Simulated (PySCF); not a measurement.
# PtCl6 (-2): NMR shieldings

Aim: compute the NMR shieldings of PtCl6 (-2) (`[Cl][Pt-2]([Cl])([Cl])([Cl])([Cl])[Cl]`).

Computed with PySCF 2.14.0 and routines of our own; the level stands in each step. Atoms count from 0.

3 further runs of the same task are left out: 3 for a basis unfit for spin-orbit shieldings.

## 1. The system as given

7 atoms, charge -2, multiplicity 1; geometry from: GFN2-xTB.

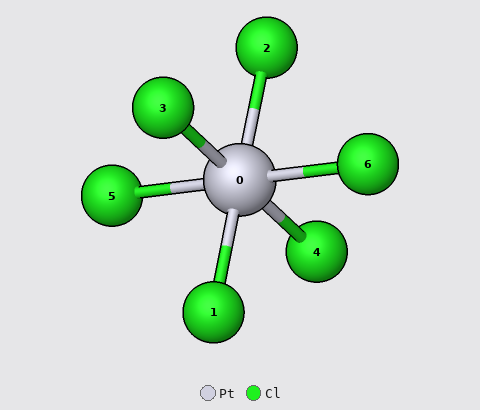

The starting geometry (platinum light grey, chlorine green); sticks join atoms by distance alone.

## 2. NMR shieldings: PBE0/x2c-SVPall-2c Pt:us-x2c-SVPall-2c, spin-free

Job settings and geometry (Å):

```
{"job": {"xc": "PBE0", "basis": {"default": "x2c-SVPall-2c", "Pt": "us-x2c-SVPall-2c"}, "rel": "sf", "kind": "hnmr"}, "charge": -2, "multiplicity": 1}
Pt     0.002290     0.001770     0.000790
Cl    -0.022660    -0.011150     2.351880
Cl     0.018300     0.008390    -2.349300
Cl     2.353480     0.005540     0.019300
Cl    -2.345940    -0.007270    -0.021170
Cl    -0.007940     2.354020     0.009760
Cl     0.002470    -2.351310    -0.011270
```

With the program's defaults for keys left out, this is: PBE0/x2c-SVPall-2c Pt:us-x2c-SVPall-2c GIAO NMR shielding, spin-free X2C, Gaussian nuclei, gas phase.

Started as:

```console
OMP_NUM_THREADS=1 python heavy_run.py task.json out
```

One launch serves the whole session: the jobs run in the order shown.

What it wrote:

```text
spin-free SCF
coarse grid: 46832 points
cycle   1  E = -21181.1331002152  dE =  8.791e-01  |g| = 3.030e+00  |ddm| = 2.874e+01
cycle   2  E = -21176.4858854959  dE =  4.647e+00  |g| = 6.280e+00  |ddm| = 9.435e+00
cycle   3  E = -21182.6325920221  dE = -6.147e+00  |g| = 1.054e+00  |ddm| = 7.676e+00
cycle   4  E = -21182.8300530741  dE = -1.975e-01  |g| = 1.429e-01  |ddm| = 9.765e-01
cycle   5  E = -21182.8331550778  dE = -3.102e-03  |g| = 8.385e-02  |ddm| = 2.736e-01
cycle   6  E = -21182.8346307588  dE = -1.476e-03  |g| = 1.299e-02  |ddm| = 1.029e-01
cycle   7  E = -21182.8346668110  dE = -3.605e-05  |g| = 5.302e-03  |ddm| = 2.335e-02
cycle   8  E = -21182.8346733381  dE = -6.527e-06  |g| = 1.560e-03  |ddm| = 6.937e-03
final grid: 86072 points
cycle   9  E = -21182.8640647275  dE = -3.984e-06  |g| = 4.083e-03  |ddm| = 4.313e-03
cycle  10  E = -21182.8640492966  dE =  1.543e-05  |g| = 1.037e-02  |ddm| = 1.031e-02
cycle  11  E = -21182.8640673261  dE = -1.803e-05  |g| = 1.824e-04  |ddm| = 7.595e-03
cycle  12  E = -21182.8640673275  dE = -1.386e-09  |g| = 1.448e-04  |ddm| = 3.549e-04
cycle  13  E = -21182.8640673330  dE = -5.548e-09  |g| = 1.517e-05  |ddm| = 2.034e-04
converged SCF energy = -21182.8640673330
check of the scalar solution
cycle   1  E = -21182.8640673330  dE = -2.118e+04  |FDS-SDF| = 3.697e+00
cycle   2  E = -21182.8753352458  dE = -1.127e-02  |FDS-SDF| = 7.655e-03
cycle   3  E = -21182.8753353676  dE = -1.217e-07  |FDS-SDF| = 1.197e-03
cycle   4  E = -21182.8753353350  dE =  3.259e-08  |FDS-SDF| = 7.427e-04
cycle   5  E = -21182.8753353922  dE = -5.727e-08  |FDS-SDF| = 2.520e-04
cycle   6  E = -21182.8753354012  dE = -8.939e-09  |FDS-SDF| = 2.613e-05
converged, E = -21182.8753354012

Field gradients (au) and densities at the nuclei (bohr^-3)
atom        Vxx        Vyy        Vzz        centre      nuclear mean
  0 Pt     0.3536     1.3968    -1.7503    1741936.436    1690532.812
  1 Cl    -1.6213    -1.6217     3.2430       3055.808       3055.767
  2 Cl    -1.6242    -1.6248     3.2490       3055.808       3055.767
  3 Cl    -1.6178    -1.6184     3.2362       3055.807       3055.766
  4 Cl    -1.6265    -1.6266     3.2531       3055.807       3055.766
  5 Cl    -1.6231    -1.6235     3.2466       3055.809       3055.768
  6 Cl    -1.6256    -1.6257     3.2513       3055.810       3055.769
without picture change
  0 Pt                          -1.1925                   4654007.395

Core orbital energies (eV)
atom   shell        mean    spread
  0 Pt 1s       -78298.515   0.000
  0 Pt 2s       -13787.421   0.000
  0 Pt 3s        -3252.735   0.000
  0 Pt 4s         -704.220   0.000
  0 Pt 5s         -101.510   0.000
  0 Pt 2p       -11999.242   0.588
  0 Pt 3p        -2726.807   0.048
  0 Pt 4p         -529.919   0.006
  0 Pt 5p          -54.906   0.002
  0 Pt 3d        -2132.030   0.021
  0 Pt 4d         -311.324   0.112
  0 Pt 4f          -69.868   0.246
  1 Cl 1s        -2765.751   0.000
  1 Cl 2s         -251.215   0.000
  1 Cl 3s          -13.528   0.000
  1 Cl 2p         -187.854   0.216
  2 Cl 1s        -2765.753   0.000
  2 Cl 2s         -251.217   0.000
  2 Cl 3s          -13.533   0.000
  2 Cl 2p         -187.857   0.217
  3 Cl 1s        -2765.748   0.000
  3 Cl 2s         -251.212   0.000
  3 Cl 3s          -13.526   0.000
  3 Cl 2p         -187.852   0.216
  4 Cl 1s        -2765.754   0.000
  4 Cl 2s         -251.219   0.000
  4 Cl 3s          -13.539   0.000
  4 Cl 2p         -187.859   0.217
  5 Cl 1s        -2765.755   0.000
  5 Cl 2s         -251.219   0.000
  5 Cl 3s          -13.529   0.000
  5 Cl 2p         -187.859   0.217
  6 Cl 1s        -2765.751   0.000
  6 Cl 2s         -251.215   0.000
  6 Cl 3s          -13.524   0.000
  6 Cl 2p         -187.855   0.217

Shielding tensors (ppm)
atom      isotropic    diamagn.    paramagn.     s11        s22        s33       span
  0 Pt     -778.87     9590.24   -10369.11    -793.04    -783.43    -760.13      32.91
  1 Cl      931.50     1148.67     -217.17     854.40     858.19    1081.91     227.51
  2 Cl      930.51     1148.68     -218.17     853.09     856.92    1081.51     228.41
  3 Cl      933.53     1148.67     -215.14     857.92     860.52    1082.15     224.23
  4 Cl      930.44     1148.69     -218.24     853.85     856.48    1081.00     227.15
  5 Cl      930.44     1148.66     -218.22     853.96     855.15    1082.23     228.27
  6 Cl      927.15     1148.66     -221.51     849.24     850.43    1081.78     232.54
```

It took 3 min on 1 thread of Arm Neoverse V2, shared host; peak memory 1.4 GiB.

## 3. NMR shieldings: PBE0/x2c-SVPall-2c Pt:us-x2c-SVPall-2c in water, spin-free

Job settings and geometry (Å):

```
{"job": {"xc": "PBE0", "basis": {"default": "x2c-SVPall-2c", "Pt": "us-x2c-SVPall-2c"}, "rel": "sf", "solvent": "water", "kind": "hnmr"}, "charge": -2, "multiplicity": 1}
Pt     0.002290     0.001770     0.000790
Cl    -0.022660    -0.011150     2.351880
Cl     0.018300     0.008390    -2.349300
Cl     2.353480     0.005540     0.019300
Cl    -2.345940    -0.007270    -0.021170
Cl    -0.007940     2.354020     0.009760
Cl     0.002470    -2.351310    -0.011270
```

With the program's defaults for keys left out, this is: PBE0/x2c-SVPall-2c Pt:us-x2c-SVPall-2c GIAO NMR shielding, spin-free X2C, Gaussian nuclei, IEF-PCM water.

What it wrote:

```text
spin-free SCF
coarse grid: 46832 points
cycle   1  E = -21181.4107315301  dE =  6.024e-01  |g| = 3.028e+00  |ddm| = 2.874e+01
cycle   2  E = -21176.9609799800  dE =  4.450e+00  |g| = 6.206e+00  |ddm| = 9.413e+00
cycle   3  E = -21182.9182080467  dE = -5.957e+00  |g| = 1.063e+00  |ddm| = 7.607e+00
cycle   4  E = -21183.1239460476  dE = -2.057e-01  |g| = 1.282e-01  |ddm| = 9.924e-01
cycle   5  E = -21183.1263734101  dE = -2.427e-03  |g| = 6.850e-02  |ddm| = 2.235e-01
cycle   6  E = -21183.1272912595  dE = -9.178e-04  |g| = 3.649e-03  |ddm| = 7.855e-02
cycle   7  E = -21183.1272920086  dE = -7.491e-07  |g| = 2.724e-03  |ddm| = 5.852e-03
final grid: 86072 points
cycle   8  E = -21183.1566796549  dE = -3.418e-06  |g| = 4.986e-03  |ddm| = 7.064e-03
cycle   9  E = -21183.1566639198  dE =  1.574e-05  |g| = 1.089e-02  |ddm| = 1.242e-02
cycle  10  E = -21183.1566833986  dE = -1.948e-05  |g| = 1.418e-03  |ddm| = 8.607e-03
cycle  11  E = -21183.1566838029  dE = -4.043e-07  |g| = 2.110e-04  |ddm| = 1.666e-03
cycle  12  E = -21183.1566838124  dE = -9.510e-09  |g| = 3.226e-05  |ddm| = 2.487e-04
converged SCF energy = -21183.1566838124
check of the scalar solution
cycle   1  E = -21183.1566838123  dE = -2.118e+04  |FDS-SDF| = 3.697e+00
cycle   2  E = -21183.1679474594  dE = -1.126e-02  |FDS-SDF| = 7.661e-03
cycle   3  E = -21183.1679475700  dE = -1.106e-07  |FDS-SDF| = 1.261e-03
cycle   4  E = -21183.1679475225  dE =  4.748e-08  |FDS-SDF| = 8.780e-04
cycle   5  E = -21183.1679476111  dE = -8.857e-08  |FDS-SDF| = 2.306e-04
cycle   6  E = -21183.1679476204  dE = -9.350e-09  |FDS-SDF| = 2.155e-05
converged, E = -21183.1679476204

Field gradients (au) and densities at the nuclei (bohr^-3)
atom        Vxx        Vyy        Vzz        centre      nuclear mean
  0 Pt     0.3538     1.3976    -1.7515    1741937.183    1690533.537
  1 Cl    -1.5941    -1.5944     3.1885       3055.866       3055.825
  2 Cl    -1.5971    -1.5978     3.1950       3055.867       3055.826
  3 Cl    -1.5904    -1.5910     3.1813       3055.865       3055.824
  4 Cl    -1.5995    -1.5996     3.1991       3055.866       3055.825
  5 Cl    -1.5964    -1.5968     3.1931       3055.868       3055.827
  6 Cl    -1.5985    -1.5985     3.1970       3055.869       3055.828
without picture change
  0 Pt                          -1.1936                   4654009.425

Core orbital energies (eV)
atom   shell        mean    spread
  0 Pt 1s       -78306.328   0.000
  0 Pt 2s       -13795.236   0.000
  0 Pt 3s        -3260.553   0.000
  0 Pt 4s         -712.040   0.000
  0 Pt 5s         -109.341   0.000
  0 Pt 2p       -12007.057   0.588
  0 Pt 3p        -2734.625   0.048
  0 Pt 4p         -537.739   0.006
  0 Pt 5p          -62.743   0.003
  0 Pt 3d        -2139.848   0.020
  0 Pt 4d         -319.145   0.110
  0 Pt 4f          -77.690   0.244
  1 Cl 1s        -2773.667   0.000
  1 Cl 2s         -259.128   0.000
  1 Cl 3s          -21.437   0.000
  1 Cl 2p         -195.768   0.211
  2 Cl 1s        -2773.669   0.000
  2 Cl 2s         -259.130   0.000
  2 Cl 3s          -21.442   0.000
  2 Cl 2p         -195.770   0.212
  3 Cl 1s        -2773.665   0.000
  3 Cl 2s         -259.126   0.000
  3 Cl 3s          -21.436   0.000
  3 Cl 2p         -195.765   0.211
  4 Cl 1s        -2773.671   0.000
  4 Cl 2s         -259.132   0.000
  4 Cl 3s          -21.448   0.000
  4 Cl 2p         -195.771   0.212
  5 Cl 1s        -2773.671   0.000
  5 Cl 2s         -259.131   0.000
  5 Cl 3s          -21.437   0.000
  5 Cl 2p         -195.771   0.211
  6 Cl 1s        -2773.668   0.000
  6 Cl 2s         -259.128   0.000
  6 Cl 3s          -21.433   0.000
  6 Cl 2p         -195.768   0.211

Shielding tensors (ppm)
atom      isotropic    diamagn.    paramagn.     s11        s22        s33       span
  0 Pt     -471.67     9591.27   -10062.94    -484.56    -475.84    -454.62      29.94
  1 Cl      934.81     1148.58     -213.77     862.53     866.13    1075.76     213.22
  2 Cl      933.62     1148.58     -214.96     860.93     864.58    1075.35     214.42
  3 Cl      936.95     1148.57     -211.62     866.19     868.67    1076.00     209.81
  4 Cl      933.44     1148.60     -215.16     861.50     863.99    1074.83     213.32
  5 Cl      933.57     1148.57     -214.99     861.74     862.89    1076.09     214.35
  6 Cl      930.43     1148.57     -218.14     857.26     858.39    1075.64     218.37
```

Run time: 3.1 min. Hardware: 1 thread of Arm Neoverse V2, shared host; peak memory 1.4 GiB.

## 4. NMR shieldings: PBE0/x2c-SVPall-2c Pt:us-x2c-SVPall-2c in dichloromethane, spin-free

Job settings and geometry (Å):

```
{"job": {"xc": "PBE0", "basis": {"default": "x2c-SVPall-2c", "Pt": "us-x2c-SVPall-2c"}, "rel": "sf", "solvent": "dichloromethane", "kind": "hnmr"}, "charge": -2, "multiplicity": 1}
Pt     0.002290     0.001770     0.000790
Cl    -0.022660    -0.011150     2.351880
Cl     0.018300     0.008390    -2.349300
Cl     2.353480     0.005540     0.019300
Cl    -2.345940    -0.007270    -0.021170
Cl    -0.007940     2.354020     0.009760
Cl     0.002470    -2.351310    -0.011270
```

With the program's defaults for keys left out, this is: PBE0/x2c-SVPall-2c Pt:us-x2c-SVPall-2c GIAO NMR shielding, spin-free X2C, Gaussian nuclei, IEF-PCM dichloromethane.

What it wrote:

```text
spin-free SCF
coarse grid: 46832 points
cycle   1  E = -21181.3819473378  dE =  6.311e-01  |g| = 3.029e+00  |ddm| = 2.874e+01
cycle   2  E = -21176.8916267090  dE =  4.490e+00  |g| = 6.222e+00  |ddm| = 9.422e+00
cycle   3  E = -21182.8884846621  dE = -5.997e+00  |g| = 1.062e+00  |ddm| = 7.624e+00
cycle   4  E = -21183.0931152813  dE = -2.046e-01  |g| = 1.291e-01  |ddm| = 9.878e-01
cycle   5  E = -21183.0955768564  dE = -2.462e-03  |g| = 7.018e-02  |ddm| = 2.280e-01
cycle   6  E = -21183.0965495313  dE = -9.727e-04  |g| = 4.067e-03  |ddm| = 8.044e-02
cycle   7  E = -21183.0965504303  dE = -8.989e-07  |g| = 3.178e-03  |ddm| = 7.240e-03
cycle   8  E = -21183.0965521408  dE = -1.711e-06  |g| = 1.393e-03  |ddm| = 3.644e-03
final grid: 86072 points
cycle   9  E = -21183.1259415278  dE = -4.561e-06  |g| = 3.573e-03  |ddm| = 3.932e-03
cycle  10  E = -21183.1259306486  dE =  1.088e-05  |g| = 8.790e-03  |ddm| = 8.811e-03
cycle  11  E = -21183.1259434664  dE = -1.282e-05  |g| = 2.727e-04  |ddm| = 6.446e-03
cycle  12  E = -21183.1259434697  dE = -3.311e-09  |g| = 2.222e-04  |ddm| = 5.449e-04
cycle  13  E = -21183.1259434814  dE = -1.166e-08  |g| = 9.592e-06  |ddm| = 2.792e-04
cycle  14  E = -21183.1259434814  dE = -2.547e-11  |g| = 1.919e-06  |ddm| = 9.454e-06
converged SCF energy = -21183.1259434814
check of the scalar solution
cycle   1  E = -21183.1259434813  dE = -2.118e+04  |FDS-SDF| = 3.697e+00
cycle   2  E = -21183.1372079831  dE = -1.126e-02  |FDS-SDF| = 7.655e-03
cycle   3  E = -21183.1372081058  dE = -1.227e-07  |FDS-SDF| = 1.197e-03
cycle   4  E = -21183.1372080742  dE =  3.162e-08  |FDS-SDF| = 7.319e-04
cycle   5  E = -21183.1372081306  dE = -5.637e-08  |FDS-SDF| = 2.446e-04
cycle   6  E = -21183.1372081390  dE = -8.382e-09  |FDS-SDF| = 2.355e-05
converged, E = -21183.1372081390

Field gradients (au) and densities at the nuclei (bohr^-3)
atom        Vxx        Vyy        Vzz        centre      nuclear mean
  0 Pt     0.3538     1.3975    -1.7514    1741937.044    1690533.401
  1 Cl    -1.5988    -1.5991     3.1979       3055.856       3055.815
  2 Cl    -1.6020    -1.6026     3.2045       3055.856       3055.815
  3 Cl    -1.5952    -1.5957     3.1908       3055.855       3055.814
  4 Cl    -1.6043    -1.6044     3.2087       3055.855       3055.814
  5 Cl    -1.6010    -1.6014     3.2025       3055.858       3055.817
  6 Cl    -1.6033    -1.6033     3.2066       3055.858       3055.817
without picture change
  0 Pt                          -1.1935                   4654009.046

Core orbital energies (eV)
atom   shell        mean    spread
  0 Pt 1s       -78305.519   0.000
  0 Pt 2s       -13794.427   0.000
  0 Pt 3s        -3259.743   0.000
  0 Pt 4s         -711.231   0.000
  0 Pt 5s         -108.529   0.000
  0 Pt 2p       -12006.248   0.588
  0 Pt 3p        -2733.816   0.048
  0 Pt 4p         -536.930   0.006
  0 Pt 5p          -61.931   0.003
  0 Pt 3d        -2139.039   0.020
  0 Pt 4d         -318.335   0.111
  0 Pt 4f          -76.880   0.244
  1 Cl 1s        -2772.840   0.000
  1 Cl 2s         -258.302   0.000
  1 Cl 3s          -20.612   0.000
  1 Cl 2p         -194.941   0.212
  2 Cl 1s        -2772.842   0.000
  2 Cl 2s         -258.304   0.000
  2 Cl 3s          -20.617   0.000
  2 Cl 2p         -194.943   0.212
  3 Cl 1s        -2772.838   0.000
  3 Cl 2s         -258.299   0.000
  3 Cl 3s          -20.610   0.000
  3 Cl 2p         -194.939   0.212
  4 Cl 1s        -2772.844   0.000
  4 Cl 2s         -258.305   0.000
  4 Cl 3s          -20.623   0.000
  4 Cl 2p         -194.945   0.213
  5 Cl 1s        -2772.844   0.000
  5 Cl 2s         -258.305   0.000
  5 Cl 3s          -20.612   0.000
  5 Cl 2p         -194.945   0.212
  6 Cl 1s        -2772.841   0.000
  6 Cl 2s         -258.301   0.000
  6 Cl 3s          -20.607   0.000
  6 Cl 2p         -194.941   0.212

Shielding tensors (ppm)
atom      isotropic    diamagn.    paramagn.     s11        s22        s33       span
  0 Pt     -522.44     9591.08   -10113.51    -535.50    -526.63    -505.18      30.31
  1 Cl      934.21     1148.59     -214.38     861.01     864.62    1077.00     215.98
  2 Cl      933.00     1148.60     -215.60     859.37     863.03    1076.60     217.23
  3 Cl      936.35     1148.59     -212.24     864.67     867.14    1077.23     212.57
  4 Cl      932.83     1148.61     -215.78     859.96     862.45    1076.08     216.13
  5 Cl      932.98     1148.58     -215.60     860.23     861.39    1077.33     217.09
  6 Cl      929.77     1148.58     -218.81     855.65     856.79    1076.88     221.24
```

It took 3.1 min on 1 thread of Arm Neoverse V2, shared host; peak memory 1.4 GiB.

## 5. Shieldings side by side

| run | Pt0 | Cl3 | Cl1 | Cl6 | Cl5 | Cl2 | Cl4 | time |
| --- | --- | --- | --- | --- | --- | --- | --- | --- |
| step 2, PBE0/x2c-SVPall-2c Pt:us-x2c-SVPall-2c, spin-free | -778.9 | 933.5 | 931.5 | 927.2 | 930.4 | 930.5 | 930.4 | 3 min |
| step 3, PBE0/x2c-SVPall-2c Pt:us-x2c-SVPall-2c in water, spin-free | -471.7 | 937.0 | 934.8 | 930.4 | 933.6 | 933.6 | 933.4 | 3.1 min |
| step 4, PBE0/x2c-SVPall-2c Pt:us-x2c-SVPall-2c in dichloromethane, spin-free | -522.4 | 936.3 | 934.2 | 929.8 | 933.0 | 933.0 | 932.8 | 3.1 min |

## 6. Outcome

| quantity | value |
| --- | --- |
| shieldings (step 2, PBE0/x2c-SVPall-2c Pt:us-x2c-SVPall-2c, spin-free) | Pt0 -778.9, Cl1 931.5, Cl2 930.5, Cl3 933.5, Cl4 930.4, Cl5 930.4, Cl6 927.2 ppm |
| shieldings (step 3, PBE0/x2c-SVPall-2c Pt:us-x2c-SVPall-2c in water, spin-free) | Pt0 -471.7, Cl1 934.8, Cl2 933.6, Cl3 937.0, Cl4 933.4, Cl5 933.6, Cl6 930.4 ppm |
| shieldings (step 4, PBE0/x2c-SVPall-2c Pt:us-x2c-SVPall-2c in dichloromethane, spin-free) | Pt0 -522.4, Cl1 934.2, Cl2 933.0, Cl3 936.3, Cl4 932.8, Cl5 933.0, Cl6 929.8 ppm |

In words: In step 2 the highest level lies above zero, so the outer electrons are held by the basis. A continuum can't give the shift that close solvent molecules cause at an ion. Pt0 moves most between the runs, by 307 ppm; the labels say what changes from run to run. No run holds spin-orbit coupling, which is large for shieldings at and beside heavy atoms. The geometry comes from tight binding, which is rough for metal atoms, and these values hang on it.
